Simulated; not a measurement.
# Band structure of black phosphorene bilayer

Black phosphorene bilayer, a = 4.345 Å and b = 3.301 Å in the plane. The plot shows bands computed with PBE (a plane-wave cutoff of 420 eV and 10 × 14 × 1 k-points). Zero is the top of the valence band.

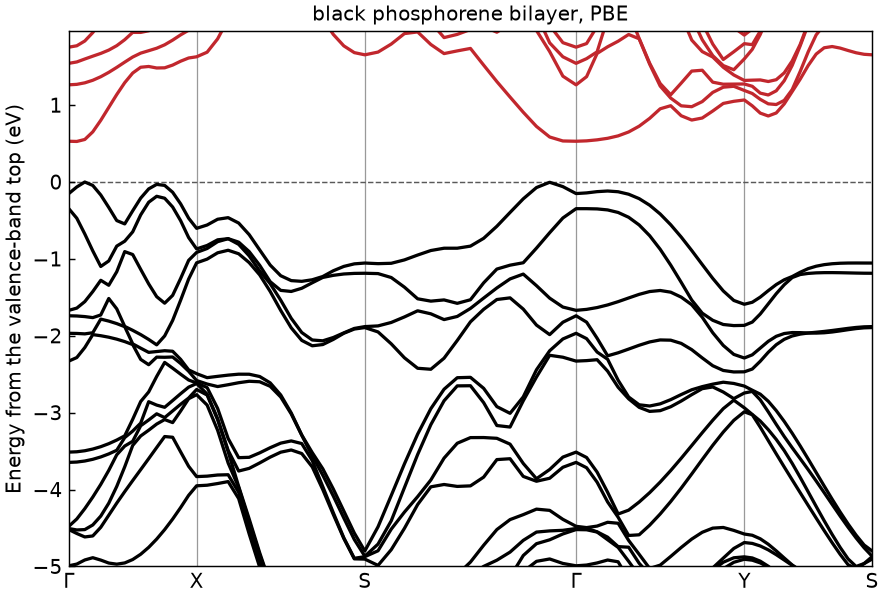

## Exercises

1. Where on the path is the highest filled state?
2. Where does the lowest empty state lie?
3. Is the gap on this path direct, and how large is it?

## Answers

1. Between Γ and X (about 13 % of the way from Γ). Another maximum, between Γ and S (about 13 % of the way from Γ), lies only 4 meV lower.
2. Between Γ and X (about 6 % of the way from Γ). Another minimum, at Γ, lies only 3 meV higher.
3. Indirect, 0.53 eV; the smallest vertical gap is 0.55 eV.

PBE as a rule gives too small a gap, so the measured one is probably larger.

Run time: 79 s on 2 threads of Intel Xeon at 2.50GHz (Skylake/Cascade Lake), shared host (SCF, bands and DOS, PBE-D3(BJ), P, 8 atoms, k-mesh 10×14×1, cutoff 420 eV).
